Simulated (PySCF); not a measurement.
**C$_{6}$H$_{14}$OSi (SMILES CO[SiH]1CCCCC1): density, localisation and related maps**

Input

```
{"job": {"kind": "nmr", "xc": "BP86", "basis": "pcSseg-1", "solvent": "methanol", "pop": false}, "charge": 0, "multiplicity": 1}
C      3.189908    -0.157713    -0.881238
O      2.409418     0.566101     0.021305
Si     0.912013     0.321749     0.612828
C     -0.319175     1.618812    -0.023647
C     -1.741687     1.216488     0.359038
C     -2.132148    -0.154435    -0.189838
C     -1.387532    -1.311571     0.472962
C      0.100740    -1.328162     0.127585
H      3.052216     0.228966    -1.894453
H      2.935648    -1.219140    -0.868736
H      4.236738    -0.038347    -0.595672
H      1.109190     0.412331     2.063170
H     -0.260377     1.718087    -1.110206
H     -0.103099     2.605335     0.387232
H     -1.830950     1.202443     1.447675
H     -2.448455     1.961288    -0.018672
H     -1.945504    -0.176221    -1.266499
H     -3.205371    -0.299258    -0.038705
H     -1.847653    -2.253089     0.158177
H     -1.504647    -1.234704     1.556143
H      0.573240    -2.175454     0.627986
H      0.207485    -1.503506    -0.946435
```

Command:

```sh
OMP_NUM_THREADS=1 python ens_run.py task.json out
```

Geometry: GFN2-xTB.

Method: BP86/pcSseg-1, SCF density, in a methanol solvent model, non-relativistic (PySCF 2.14.0).

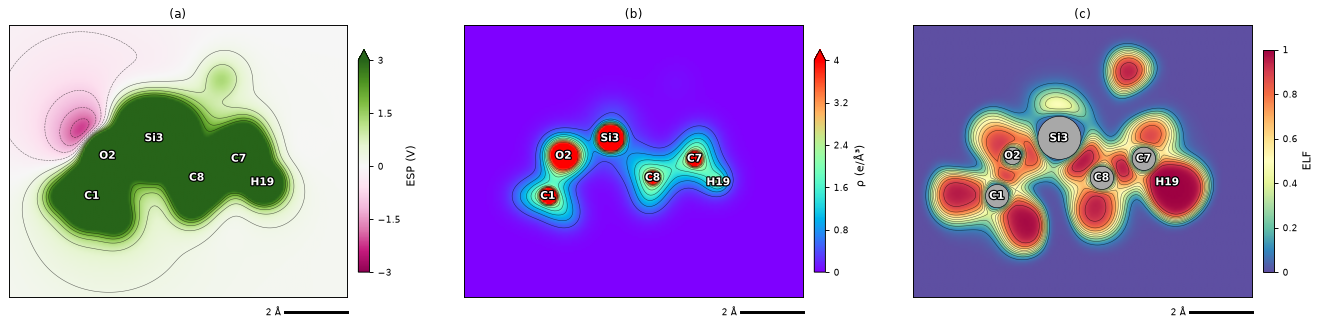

Figure 1. (a) molecular electrostatic potential; (b) total electron density; (c) electron localisation function on the plane of atoms C1, O2 and Si3. Grey discs cover the atomic cores in the ELF map.

### Interpret the plot.

The plane passes through C, O, Si and H nuclei. C–O (1.40 Å): ρ is about 2 e/Å³ halfway, with its minimum of 1.7 e/Å³ about 0.5 Å from C; the ELF peaks at about 0.90 between the atoms: a polar covalent bond. C–C (1.53 Å): ρ is about 1.6 e/Å³ halfway; the ELF peaks at about 0.95 between the atoms; a covalent bond. Si–O (1.63 Å): ρ at the midpoint is about 1.1 e/Å³; the ELF peaks at about 0.85 between the atoms: a polar covalent bond. C–Si (1.90 Å): the density is about 0.92 e/Å³ at the midpoint; the ELF peaks at about 0.95 between the atoms; localised, covalent bonding. C–H (1.09 Å): ρ at the midpoint is about 2 e/Å³; the ELF climbs to about 1 towards the hydrogen, as it does in any bond to H (an ordinary covalent bond to hydrogen). The ELF also peaks beside O2, away from the bonds: lone-pair regions. In this plane, outside the dense part of the molecule, the potential is most negative (−2.2 V) near O2.

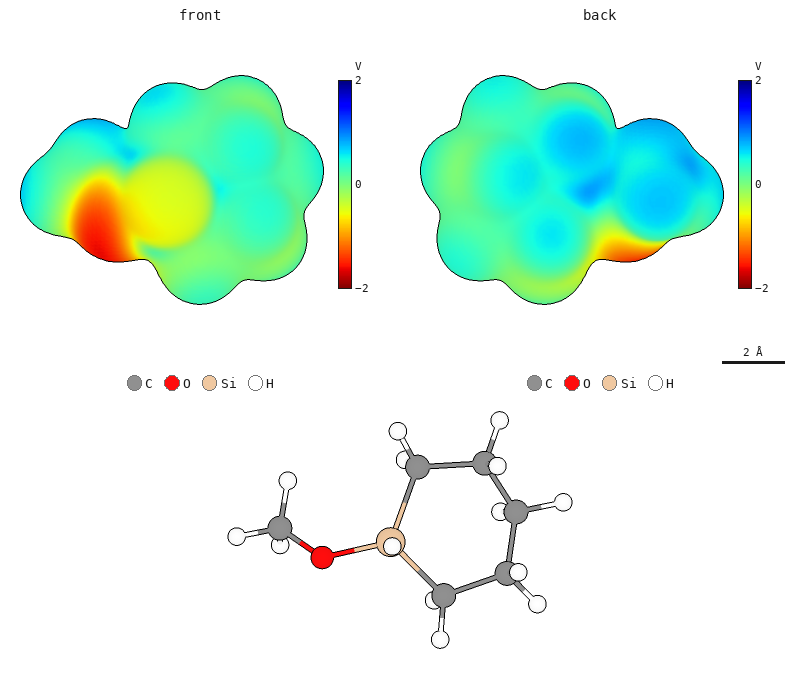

Figure 2. The molecular electrostatic potential painted on the density surface at 0.002 e/bohr³, seen from the front and from behind; the colour scale runs from red (negative) to blue (positive). The bare structure is drawn below in the same view.

### Where is the surface potential most negative and most positive?

The most negative region (about −1.6 V) lies over O2, the most positive (about +0.8 V) over C1, Si3 and H10. O2 is a likely acceptor of a hydrogen bond.

### How polar is the molecule by this calculation?

Its dipole moment is 2.00 D.

Cost: the BP86/pcSseg-1 NMR shielding run behind this (22 atoms in its input) took 40 s (wall time) on one thread of Arm Neoverse V2, with a peak memory of 0.92 GiB. The host was shared, so the time is rough.
